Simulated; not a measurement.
# Y4I: one candidate of a structure search

Aim: relax a trial structure of Y4I and see where it ends.

Computed with an electronic-structure code (DFT PBE, scalar-relativistic, plane waves, PAW, unless a step's input says otherwise).

1 further run of the same task is left out (it didn't finish).

**1. The structure to begin with**

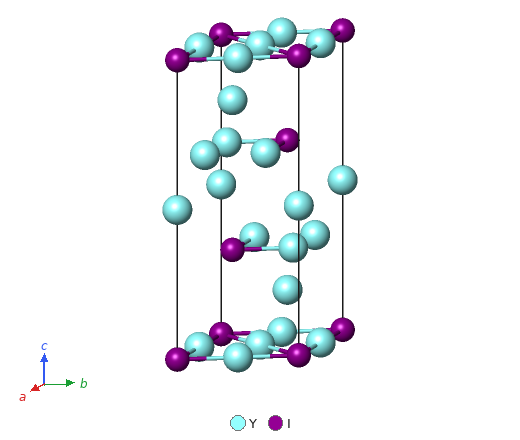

The starting structure, seen slightly off an axis (yttrium teal, iodine purple). Atoms on the faces are drawn again on the opposite ones. The cell drawn here is the conventional one.

Coordinates:

```
Y I
1.0
     2.92558    1.68908    4.86876
    -2.92558    1.68908    4.86876
     0.00000   -3.37817    4.86876
Y I
4 1
Direct
  0.50000 0.50000 0.00000
  0.00000 0.50000 0.50000
  0.50000 0.00000 0.50000
  0.50000 0.50000 0.50000
  0.00000 0.00000 0.00000
```

Recipe of the guess: random cell by space group and Wyckoff sites (R-3m, No. 166). Lengths come from tabulated atomic sizes and are only a guess.

**2. Probe: one point on a coarse mesh**

Input file input.yaml:

```yaml
crystal:
  lattice:
    - [2.92558093, 1.68908494, 4.86876493]
    - [-2.92558093, 1.68908494, 4.86876493]
    - [0.0, -3.37816988, 4.86876493]
  atoms:
    - { symbol: "Y", position: [0.5, 0.5, 0.0] }
    - { symbol: "Y", position: [0.0, 0.5, 0.5] }
    - { symbol: "Y", position: [0.5, 0.0, 0.5] }
    - { symbol: "Y", position: [0.5, 0.5, 0.5] }
    - { symbol: I, position: [0.0, 0.0, 0.0] }
basis:
  ecutwfc: 420
kpoints:
  mp_grid: { grid: [6, 6, 6] }
hamiltonian:
  xc: pbe
scf:
  occupations: { method: gaussian, width: 0.1 }
  lower_state_search: "off"
output:
  forces: true
  stress: true
  eigenvalues: true
```

Run with:

```sh
dft run input.yaml --threads 1 --pin off --max-ram 2560MiB --backend cpu --events-out ev --progress --plain --runs-dir out
```

Standard output, shortened:

```text
Warning: RAYON_NUM_THREADS=1 ignored (pool sized by the plan → 1); use --threads N
[...]
Pseudopotentials: kind: paw
Pseudopotential: Y, paw, valence charge 11, recommended cutoff 420 eV (normal), Y.paw
Pseudopotential: I, paw, valence charge 17, recommended cutoff 420 eV (normal), I.paw
Functional definition: PBE
[...]
Crystal: 5 atoms, lattice volume = 144.356 Å³
Basis set: ecut = 420 eV, 2771 PW (Γ), exchange–correlation on 80×80×80 points (8 copies of the dense FFT grid, shifted against one another)
Bands: 37, of which v1, the nominal top of the filled ones, is band 31 counted from 1 (30 counted from 0)
Symmetry: 12 space group operations
Space group: R-3m (ITA 166), of the structure as read, at distance tolerance 5.2e-5 Å
k-points: 32 of 216
[...]
SCF iter   1: F=—  HF=-22901.686313 eV  |F-HF|=—  |Δ(HF+E_count)|=         —  Δρ=7.61e-3  dr2=2.60e-1  ethr=1.77e-3  ⟨swp⟩=7.3  Hψ=5268  notcnv=0
[...]
SCF iter   7: F=-22901.646792 eV  HF=-22901.646792 eV  |F-HF|=3.65e-8  |Δ(HF+E_count)|=   2.56e-7  Δρ=7.41e-6  dr2=8.32e-8  ethr=1.64e-10  ⟨swp⟩=8.4  Hψ=5558  notcnv=0
[...]
SCF converged after 7 iterations
Free energy (F): -22901.646792 eV
[...]
E sigma→0 (E₀):  -22901.629272 eV
Entropy (-TS):   -0.035039 eV (-7.008 meV/atom)
Fermi energy:    10.959293 eV
[...]
--- Forces (eV/Å), atoms counted from 1 ---
  atom   1  Y     -0.00000000     0.00000000     0.00000000
  atom   2  Y     -0.00000000    -0.00000000    -0.00000000
  atom   3  Y      0.00000000    -0.00000000    -0.00000000
  atom   4  Y      0.00000000     0.00000000     0.00000000
  atom   5  I      0.00000000     0.00000000     0.00000000
[...]
--- Stress (GPa, compression-positive) ---
       19.449543       0.000000       0.000000
        0.000000      19.449543      -0.000000
       -0.000000      -0.000000      12.064752
  P = ⅓ Tr σ = 16.9879 GPa (169.879 kbar)
--- Band table (eV; the first three rows and the last of 32) ---
[...]
```

Wall time 6.2 s (1 thread of Intel Xeon Platinum 8488C (Sapphire Rapids), shared host); peak memory 0.51 GiB.

Read-out: pressure 17.0 GPa, largest force 0.00 eV/Å, gap on this mesh none (metal). A guess like this is first relaxed loosely on the coarse mesh.

**3. Coarse relaxation**

Changes to input.yaml since step 2:

```diff
@@ -24 +24,6 @@
   eigenvalues: true
+relax:
+  adjacent_minimum: "off"
+  f_tol: 0.04
+  max_steps: 70
+  cell: { stress_tol: 0.4 }
```

Run with:

```sh
dft run input.yaml --threads 1 --pin off --max-ram 2560MiB --backend cpu --events-out ev --progress --plain --runs-dir out
```

Standard output:

```text
Warning: RAYON_NUM_THREADS=1 ignored (pool sized by the plan → 1); use --threads N
Engine: dft, x86_64-unknown-linux-gnu
[... 4 set-up lines as earlier in the session ...]
  parameter kappa = 0.804
  parameter beta = 0.06672455060314922
  exchange = pbe_x(kappa = kappa, mu = beta*pi^2/3)
  correlation = pbe_c(beta = beta)
Crystal: 5 atoms, lattice volume = 144.356 Å³
Basis set: ecut = 420 eV, 2771 PW (Γ), exchange–correlation on 80×80×80 points (8 copies of the dense FFT grid, shifted against one another)
Bands: 37, of which v1, the nominal top of the filled ones, is band 31 counted from 1 (30 counted from 0)
[... 2 set-up lines as earlier in the session ...]
k-points: 32 of 216
Non-local potential: Y, projectors of the file, l = 0: 3, l = 1: 2, l = 2: 2, l = 3: 1
Non-local potential: I, projectors of the file, l = 0: 2, l = 1: 2, l = 2: 2, l = 3: 2
PAW form: soft (Blöchl's): semilocal exchange-correlation on the pseudo side does not see the compensation charge
PAW one-centre angular grid: Y, 590 points (default); XC on 64 Gauss nodes
PAW one-centre angular grid: I, 590 points (default); XC on 64 Gauss nodes
Initial density: superposition of atomic densities (neutral atoms: chi_scale 0, normalization atom), corrected by the library's trained network
Initial wavefunctions: pseudopotential atomic-orbital guess
Functional: x = pbe(κ = 0.804, μ = 0.2195149727645171), c = pbe(β = 0.06672455060314922)
SCF iter   1: F=—  HF=-22901.686313 eV  |F-HF|=—  |Δ(HF+E_count)|=         —  Δρ=7.61e-3  dr2=2.60e-1  ethr=1.77e-3  ⟨swp⟩=7.3  Hψ=5268  notcnv=0
preconditioner: auto → Kerker (q_TF=auto, 2.363 Å⁻¹)  [metal: Δε(μ)=0.012 eV  Ē_g=3.730 eV  σ=0.100 eV  W_gap=0.07  n_scr=26 (ndim 8)  ℏωp=12.7 eV  f_vac=0.000  D(μ)=6.54/eV (n_scr^D=58)]
SCF iter   2: F=—  HF=-22901.649882 eV  |F-HF|=—  |Δ(HF+E_count)|=   3.64e-2  Δρ=3.02e-3  dr2=2.77e-2  ethr=4.26e-4  ⟨swp⟩=1.5  Hψ=1489  notcnv=0
SCF iter   3: F=—  HF=-22901.646709 eV  |F-HF|=—  |Δ(HF+E_count)|=   3.17e-3  Δρ=1.07e-3  dr2=1.63e-3  ethr=4.55e-5  ⟨swp⟩=2.0  Hψ=1327  notcnv=0
SCF iter   4: F=—  HF=-22901.646783 eV  |F-HF|=—  |Δ(HF+E_count)|=   7.41e-5  Δρ=2.40e-4  dr2=1.52e-4  ethr=2.67e-6  ⟨swp⟩=2.4  Hψ=1847  notcnv=0
SCF iter   5: F=—  HF=-22901.646789 eV  |F-HF|=—  |Δ(HF+E_count)|=   6.25e-6  Δρ=7.24e-5  dr2=1.43e-5  ethr=2.48e-7  ⟨swp⟩=2.2  Hψ=1589  notcnv=0
SCF iter   6: F=—  HF=-22901.646791 eV  |F-HF|=—  |Δ(HF+E_count)|=   2.43e-6  Δρ=2.30e-5  dr2=1.50e-6  ethr=2.34e-8  ⟨swp⟩=2.0  Hψ=2154  notcnv=0  defer=7
SCF iter   7: F=-22901.646792 eV  HF=-22901.646792 eV  |F-HF|=3.65e-8  |Δ(HF+E_count)|=   2.56e-7  Δρ=7.40e-6  dr2=8.32e-8  ethr=1.64e-10  ⟨swp⟩=8.4  Hψ=5549  notcnv=0
SCF 1 converged in 7 iterations: F = -22901.646792 eV  dr2 = 8.32e-8
relax step   1: F+E_penalty+E_count = -22901.64679174 eV  Δ(F+E_penalty+E_count) = +0.000e0 eV  max|allowed force component| = 1.044e-29 eV/Å  Δτ_max = 0.0000 Å  P = +16.988 GPa  Ω = 144.356 Å³  (7 SCF iters, dr2 threshold 1.00e-7 eV, accepted)
Crystal: 5 atoms, lattice volume = 163.733 Å³
Basis set: ecut = 420 eV, 3161 PW (Γ), exchange–correlation on 80×80×80 points (8 copies of the dense FFT grid, shifted against one another)
Initial density: handed on by an earlier stage of this run
Initial wavefunctions: those handed on with the density
iter 1 solved again at ethr=2.69e-3 eV; its pass at ethr=3.10e-3 eV (dr2=1.64e0 eV) is discarded
SCF iter   1: F=—  HF=-22903.653570 eV  |F-HF|=—  |Δ(HF+E_count)|=         —  Δρ=1.52e-2  dr2=1.65e0  ethr=2.69e-3  ⟨swp⟩=1.0  Hψ=6862  notcnv=0
preconditioner: auto → Kerker (q_TF=auto, 2.314 Å⁻¹)  [metal: Δε(μ)=0.028 eV  Ē_g=3.638 eV  σ=0.100 eV  W_gap=0.16  n_scr=26 (ndim 8)  ℏωp=12.0 eV  f_vac=0.001  D(μ)=6.55/eV (n_scr^D=58)]
SCF iter   2: F=—  HF=-22903.374183 eV  |F-HF|=—  |Δ(HF+E_count)|=   2.79e-1  Δρ=8.56e-3  dr2=5.62e-1  ethr=2.69e-3  ⟨swp⟩=2.1  Hψ=1313  notcnv=0
SCF iter   3: F=—  HF=-22903.239951 eV  |F-HF|=—  |Δ(HF+E_count)|=   1.34e-1  Δρ=2.12e-3  dr2=1.24e-2  ethr=9.21e-4  ⟨swp⟩=2.9  Hψ=1956  notcnv=0  defer=26
SCF iter   4: F=—  HF=-22903.240045 eV  |F-HF|=—  |Δ(HF+E_count)|=   9.40e-5  Δρ=9.36e-4  dr2=3.44e-3  ethr=2.03e-5  ⟨swp⟩=1.9  Hψ=1269  notcnv=0  defer=26
SCF iter   5: F=—  HF=-22903.240296 eV  |F-HF|=—  |Δ(HF+E_count)|=   2.51e-4  Δρ=2.68e-4  dr2=2.27e-4  ethr=5.64e-6  ⟨swp⟩=2.0  Hψ=1494  notcnv=0  defer=26
SCF iter   6: F=—  HF=-22903.240442 eV  |F-HF|=—  |Δ(HF+E_count)|=   1.46e-4  Δρ=9.28e-5  dr2=2.42e-5  ethr=3.72e-7  ⟨swp⟩=2.0  Hψ=2170  notcnv=0  defer=26
SCF iter   7: F=—  HF=-22903.240460 eV  |F-HF|=—  |Δ(HF+E_count)|=   1.86e-5  Δρ=2.91e-5  dr2=2.22e-6  ethr=3.96e-8  ⟨swp⟩=2.0  Hψ=2158  notcnv=0  defer=26
SCF iter   8: F=-22903.240461 eV  HF=-22903.240461 eV  |F-HF|=2.87e-8  |Δ(HF+E_count)|=   6.49e-7  Δρ=9.66e-6  dr2=3.51e-7  ethr=8.20e-10  ⟨swp⟩=10.7  Hψ=5711  notcnv=0
SCF 2 converged in 8 iterations: F = -22903.240461 eV  dr2 = 3.51e-7
relax step   2: F+E_penalty+E_count = -22903.24046092 eV  Δ(F+E_penalty+E_count) = -1.594e0 eV  max|allowed force component| = 1.822e-28 eV/Å  Δτ_max = 0.0000 Å  P = +9.264 GPa  Ω = 163.733 Å³  energy of the carried Pulay correction = -9.449e-4 eV  (8 SCF iters, dr2 threshold 5.00e-7 eV, accepted)
Crystal: 5 atoms, lattice volume = 187.088 Å³
Basis set: ecut = 420 eV, 3695 PW (Γ), exchange–correlation on 80×80×80 points (8 copies of the dense FFT grid, shifted against one another)
iter 1 solved again at ethr=2.72e-3 eV; its pass at ethr=3.10e-3 eV (dr2=1.66e0 eV) is discarded
SCF iter   1: F=—  HF=-22904.615795 eV  |F-HF|=—  |Δ(HF+E_count)|=         —  Δρ=1.38e-2  dr2=1.68e0  ethr=2.72e-3  ⟨swp⟩=1.0  Hψ=6755  notcnv=0
preconditioner: auto → LDOS  [metal: Δε(μ)=0.028 eV  Ē_g=3.420 eV  σ=0.100 eV  W_gap=0.15  n_scr=26 (ndim 8)  ℏωp=11.2 eV  f_vac=0.013  D(μ)=6.94/eV (n_scr^D=58)  β→1.0]
SCF iter   2: F=—  HF=-22904.188315 eV  |F-HF|=—  |Δ(HF+E_count)|=   4.27e-1  Δρ=6.38e-3  dr2=1.06e-1  ethr=2.72e-3  ⟨swp⟩=3.4  Hψ=2056  notcnv=0  defer=2
SCF iter   3: F=—  HF=-22904.177981 eV  |F-HF|=—  |Δ(HF+E_count)|=   1.03e-2  Δρ=2.22e-3  dr2=2.20e-2  ethr=1.73e-4  ⟨swp⟩=2.0  Hψ=2601  notcnv=0  defer=13
SCF iter   4: F=—  HF=-22904.174345 eV  |F-HF|=—  |Δ(HF+E_count)|=   3.64e-3  Δρ=6.63e-4  dr2=2.67e-3  ethr=3.60e-5  ⟨swp⟩=2.0  Hψ=2118  notcnv=0  defer=13
SCF iter   5: F=—  HF=-22904.174034 eV  |F-HF|=—  |Δ(HF+E_count)|=   3.11e-4  Δρ=1.94e-4  dr2=1.20e-4  ethr=4.37e-6  ⟨swp⟩=2.0  Hψ=1442  notcnv=0  defer=13
SCF iter   6: F=—  HF=-22904.174045 eV  |F-HF|=—  |Δ(HF+E_count)|=   1.09e-5  Δρ=6.25e-5  dr2=9.88e-6  ethr=1.96e-7  ⟨swp⟩=2.0  Hψ=2164  notcnv=0  defer=13
SCF iter   7: F=—  HF=-22904.174048 eV  |F-HF|=—  |Δ(HF+E_count)|=   3.17e-6  Δρ=1.86e-5  dr2=8.87e-7  ethr=1.62e-8  ⟨swp⟩=2.0  Hψ=2165  notcnv=0  defer=11
SCF iter   8: F=-22904.174048 eV  HF=-22904.174048 eV  |F-HF|=1.37e-8  |Δ(HF+E_count)|=   2.30e-9  Δρ=5.03e-6  dr2=5.05e-8  ethr=8.20e-10  ⟨swp⟩=9.6  Hψ=5732  notcnv=0
SCF 3 converged in 8 iterations: F = -22904.174048 eV  dr2 = 5.05e-8
relax step   3: F+E_penalty+E_count = -22904.17404846 eV  Δ(F+E_penalty+E_count) = -9.336e-1 eV  max|allowed force component| = 1.311e-29 eV/Å  Δτ_max = 0.0000 Å  P = +4.045 GPa  Ω = 187.088 Å³  energy of the carried Pulay correction = -1.939e-3 eV  (8 SCF iters, dr2 threshold 5.00e-7 eV, accepted)
[... 13 lines left out ...]
relax step   4: F+E_penalty+E_count = -22904.49564942 eV  Δ(F+E_penalty+E_count) = -3.216e-1 eV  max|allowed force component| = 1.565e-28 eV/Å  Δτ_max = 0.0000 Å  P = +1.081 GPa  Ω = 208.033 Å³  energy of the carried Pulay correction = -2.720e-3 eV  (8 SCF iters, dr2 threshold 5.00e-7 eV, accepted)
[... 12 lines left out ...]
relax step   5: F+E_penalty+E_count = -22904.52917533 eV  Δ(F+E_penalty+E_count) = -3.353e-2 eV  max|allowed force component| = 7.405e-29 eV/Å  Δτ_max = 0.0000 Å  P = +0.061 GPa  Ω = 217.297 Å³  energy of the carried Pulay correction = -3.038e-3 eV  (7 SCF iters, dr2 threshold 5.00e-7 eV, accepted)
[... 11 lines left out ...]
relax step   6: F+E_penalty+E_count = -22904.55905822 eV  Δ(F+E_penalty+E_count) = -2.988e-2 eV  max|allowed force component| = 3.744e-29 eV/Å  Δτ_max = 0.0000 Å  P = +0.359 GPa  Ω = 217.297 Å³  stress off target by 4.84e-1 GPa  SCF on the basis re-selected at this cell (its energy is not comparable with the rows above)  (6 SCF iters)
[... 12 lines left out ...]
relax step   7: F+E_penalty+E_count = -22904.56470372 eV  Δ(F+E_penalty+E_count) = -5.645e-3 eV  max|allowed force component| = 3.282e-29 eV/Å  Δτ_max = 0.0000 Å  P = +0.052 GPa  Ω = 220.996 Å³  energy of the carried Pulay correction = -1.148e-4 eV  (6 SCF iters, dr2 threshold 5.00e-7 eV, accepted)
iter 1 solved again at ethr=1.54e-6 eV; its pass at ethr=3.10e-3 eV (dr2=9.38e-4 eV) is discarded
SCF iter   1: F=—  HF=-22904.562929 eV  |F-HF|=—  |Δ(HF+E_count)|=         —  Δρ=1.76e-4  dr2=3.31e-6  ethr=1.54e-6  ⟨swp⟩=3.7  Hψ=8359  notcnv=0
eigensolver tolerance schedule: the retry pair's looser diagonalisation over-reported the residual by 282.52 of it (diagonalisation noise at 0.16 of the residual, at the tolerance the schedule requests for it); recorded, not acted on — ethr = c·dr2/N_el stays at c = 1.0e-1
preconditioner: auto → LDOS  [metal: Δε(μ)=0.006 eV  Ē_g=2.914 eV  σ=0.100 eV  W_gap=0.03  n_scr=50 (ndim 8)  ℏωp=10.3 eV  f_vac=0.042  D(μ)=8.74/eV (n_scr^D=64)  β→1.0]
SCF iter   2: F=—  HF=-22904.564816 eV  |F-HF|=—  |Δ(HF+E_count)|=   1.89e-3  Δρ=1.28e-5  dr2=1.47e-6  ethr=5.43e-9  ⟨swp⟩=3.7  Hψ=2351  notcnv=0
SCF iter   3: F=—  HF=-22904.564814 eV  |F-HF|=—  |Δ(HF+E_count)|=   1.73e-6  Δρ=6.55e-6  dr2=1.73e-7  ethr=2.41e-9  ⟨swp⟩=2.0  Hψ=1329  notcnv=0
SCF iter   4: F=—  HF=-22904.564815 eV  |F-HF|=—  |Δ(HF+E_count)|=   1.50e-6  Δρ=2.31e-6  dr2=4.48e-8  ethr=2.84e-10  ⟨swp⟩=2.0  Hψ=1328  notcnv=0
SCF iter   5: F=-22904.564815 eV  HF=-22904.564815 eV  |F-HF|=8.91e-10  |Δ(HF+E_count)|=   2.15e-8  Δρ=6.05e-7  dr2=2.02e-9  ethr=5.25e-12  ⟨swp⟩=4.7  Hψ=4942  notcnv=0
SCF 8 converged in 5 iterations: F = -22904.564815 eV  dr2 = 2.02e-9
relax step   8: F+E_penalty+E_count = -22904.56481548 eV  Δ(F+E_penalty+E_count) = -1.118e-4 eV  max|allowed force component| = 1.977e-29 eV/Å  Δτ_max = 0.0000 Å  P = +0.051 GPa  Ω = 220.996 Å³  stress off target by 1.45e-1 GPa  SCF on the basis re-selected at this cell (its energy is not comparable with the rows above)  (5 SCF iters)
basis re-selected at this cell: Δ(F+E_penalty+E_count) = -1.118e-4 eV, ΔP = -0.000 GPa vs the last step (what re-selecting the basis moved, of the pressure what is left beyond the Pulay correction that the steps carried, after the strain that the cell walked since its last selection, with what the two solves' SCF thresholds leave and, on support functions, any second-order correction that the steps lacked; it is no measure of the basis error at this ecutwfc). This SCF's stress stands 1.45e-1 GPa from its target on what of the cell is left free (relax.cell.stress_tol is 4.00e-1 GPa) and its largest allowed force component is 1.98e-29 eV/Å (relax.f_tol is 4.00e-2 eV/Å): within both
SCF converged after 5 iterations
Free energy (F): -22904.564815 eV
Harris-Foulkes:  -22904.564815 eV  (|F-HF|=8.91e-10)
Internal energy: -22904.521108 eV  (E = F + TS)
E sigma→0 (E₀):  -22904.542962 eV
Entropy (-TS):   -0.043707 eV (-8.741 meV/atom)
Fermi energy:    6.436533 eV
--- Per-component energies (eV) ---
  E_band       = -1041.631008
  E_kinetic    = 1406.140009
  E_local      = -5861.929274  (includes V_loc(G=0)·N_el)
  E_nonlocal   = 112.053798
  E_hartree    = 2425.763864
  E_xc         = -816.877711
  E_vxc        = -918.995976  (∫ρ·V_xc dr)
  E_paw        = -16118.267305  (= ΣΔE_a)
  E_vpaw       = -630.427341  (= ΣTr[D̂ρ^β])
  E_aug_tail   = 0.000004  (compensation charges beyond the density's cutoff)
  E_ewald      = -4051.404495
  E_smearing   = -0.043707  (= −TS)
  E_closure    = 0.000000  (closes the sum)
  Σ components = -22904.564815   (vs F -22904.564815, Δ=0.00e0)
--- Forces (eV/Å), atoms counted from 1 ---
  atom   1  Y      0.00000000     0.00000000    -0.00000000
  atom   2  Y      0.00000000    -0.00000000    -0.00000000
  atom   3  Y      0.00000000    -0.00000000     0.00000000
  atom   4  Y      0.00000000    -0.00000000    -0.00000000
  atom   5  I      0.00000000     0.00000000    -0.00000000
  max |Σ_I F_I| component: 5.68e-29 eV/Å
--- Stress (GPa, compression-positive) ---
        0.004662       0.000000      -0.000000
        0.000000       0.004662       0.000000
       -0.000000       0.000000       0.144887
  P = ⅓ Tr σ = 0.0514 GPa (0.514 kbar)
--- Band table (eV; the first three rows and the last of 32) ---
  k-point 0: bands = ["-40.3474", "-40.3474", "-40.2758", "-40.2758", "-40.2578", "-36.8700", "-36.6632", "-36.5954", "-36.5954", "-17.0575", "-17.0058", "-17.0058", "-16.8992", "-16.8992", "-16.8631", "-16.5937", "-16.5937", "-16.5822", "-16.4092", "-16.2195", "-16.2195", "-7.8982", "1.8078", "1.8078", "2.6147", "2.9351", "5.1469", "5.1469", "5.2797", "5.4831", "6.0384", "6.0384", "6.5900", "6.5900", "7.1774", "8.3223", "8.5931"]
  k-point 1: bands = ["-40.3474", "-40.3474", "-40.2758", "-40.2758", "-40.2578", "-36.8695", "-36.6594", "-36.5997", "-36.5954", "-17.0336", "-17.0014", "-16.9942", "-16.8970", "-16.8807", "-16.8430", "-16.6071", "-16.6008", "-16.5929", "-16.4168", "-16.2652", "-16.2262", "-7.8755", "1.5207", "1.7144", "2.5606", "3.2112", "5.2875", "5.4000", "5.4273", "5.5775", "6.1617", "6.1838", "6.6292", "6.6420", "7.4244", "7.9974", "8.3552"]
  k-point 2: bands = ["-40.3474", "-40.3474", "-40.2758", "-40.2758", "-40.2578", "-36.8686", "-36.6495", "-36.6108", "-36.5955", "-17.0176", "-16.9950", "-16.9313", "-16.8943", "-16.8264", "-16.7761", "-16.6513", "-16.6441", "-16.5933", "-16.4400", "-16.3712", "-16.2390", "-7.8293", "1.0960", "1.5510", "2.4687", "3.7443", "5.4544", "5.7933", "5.8680", "5.9241", "6.2738", "6.5328", "6.8511", "6.8852", "7.2318", "7.8268", "7.8554"]
  k-point 31: bands = ["-40.3474", "-40.3474", "-40.2758", "-40.2758", "-40.2578", "-36.8654", "-36.6680", "-36.5954", "-36.5954", "-16.9404", "-16.9404", "-16.9208", "-16.9140", "-16.9140", "-16.7237", "-16.7032", "-16.6418", "-16.6418", "-16.5822", "-16.2269", "-16.2269", "-7.8954", "1.7844", "1.7844", "2.3664", "3.8201", "5.3992", "5.3992", "5.6228", "6.0755", "6.6447", "6.6447", "6.8673", "6.9411", "7.4402", "7.5474", "7.5474"]
--- Relaxed structure (6 steps of the walk, 6 accepted, 2 SCFs on fresh bases) ---
  F+E_penalty+E_count = -22904.56481548 eV   max|allowed force component| = 1.977e-29 eV/Å   (the final SCF, on the basis selected at the relaxed cell)
  cell:  # Å, volume = 220.9957 Å³
    - [3.351651860417357, 1.935077103841871, 5.679045916227515]
    - [-3.351651860417357, 1.935077103841871, 5.679045916227515]
    - [1.0117401285528254e-33, -3.870154207683741, 5.679045916227515]
  atoms:
    - { symbol: Y, position: [0.5, 0.5, 5.551115123125783e-17] }
    - { symbol: Y, position: [0.0, 0.5, 0.5] }
    - { symbol: Y, position: [0.5, 0.0, 0.5] }
    - { symbol: Y, position: [0.49999999999999994, 0.49999999999999994, 0.5000000000000001] }
    - { symbol: I, position: [-6.360209323809845e-36, -5.696754779998492e-35, -1.7351730841129426e-35] }
```

Run time: 66 s. Hardware: 1 thread of Intel Xeon Platinum 8488C (Sapphire Rapids), shared host; peak memory 0.63 GiB.

Relaxation path:

```
step  E - E(step 1) (eV/cell)  largest force component (eV/Å)  pressure (GPa)  volume (Å³)
   1                   0.0000                          0.0000           16.99       144.36
   2                  -1.5937                          0.0000            9.26       163.73
   3                  -2.5273                          0.0000            4.04       187.09
   4                  -2.8489                          0.0000            1.08       208.03
   5                  -2.8824                          0.0000            0.06       217.30
   6                  -2.9123                          0.0000            0.36       217.30
   7                  -2.9179                          0.0000            0.05       221.00
   8                  -2.9180                          0.0000            0.05       221.00
```

Step 1 is the start. Steps 6, 8 each repeat the geometry before them on a plane-wave basis chosen anew, so the energy can jump there without any move.

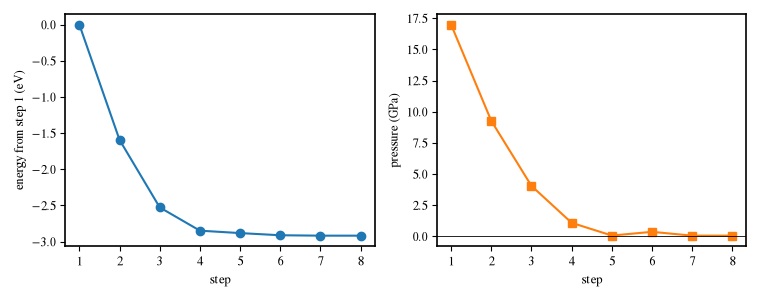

Energy and pressure along the relaxation.

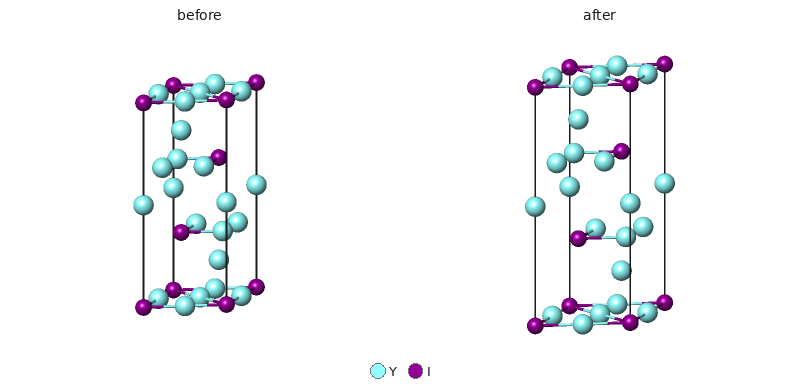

The structure before (left) and after (right) the relaxation, drawn at the same scale.

Lengths and angles in the start's conventional setting:

|  | before | after | change |
| --- | --- | --- | --- |
| a (Å) | 5.851 | 6.703 | +14.6 % |
| b (Å) | 5.851 | 6.703 | +14.6 % |
| c (Å) | 14.606 | 17.037 | +16.6 % |
| volume (Å³/atom) | 28.87 | 44.20 | +53.1 % |
| shortest distance (Å) | 2.926 | 3.352 | +14.6 % |
| space group (0.01 Å) | R-3m | R-3m | same |

Forces and stress were held to the start's 12 operations: a distortion of lower symmetry was not tested.

[end of part 1 of 2]
